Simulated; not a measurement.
# N on the Cr(110) surface

N atoms on one face of a Cr(110) slab of four planes, one for every four atoms of the outermost plane. The atoms were relaxed with RPBE. Deeper planes are drawn paler.

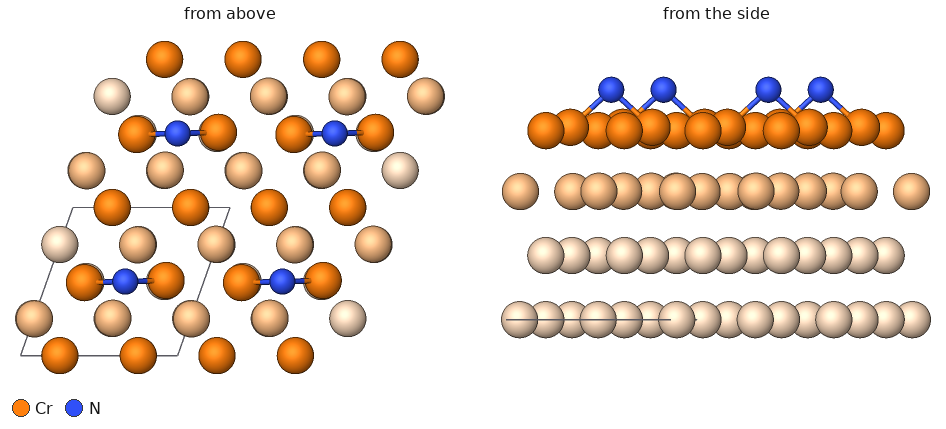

Each N sits on a bridge between two atoms, 1.25 Å above the outermost plane of Cr, with N–Cr distances of 1.76 Å. Whether another site would be lower in energy isn't told by this run.

The run (relaxation of atoms and DOS, RPBE, Cr16N, 17 atoms, k-mesh 7×7×1, cutoff 420 eV) took 11 min on 4 threads of Arm Neoverse V1, shared host.
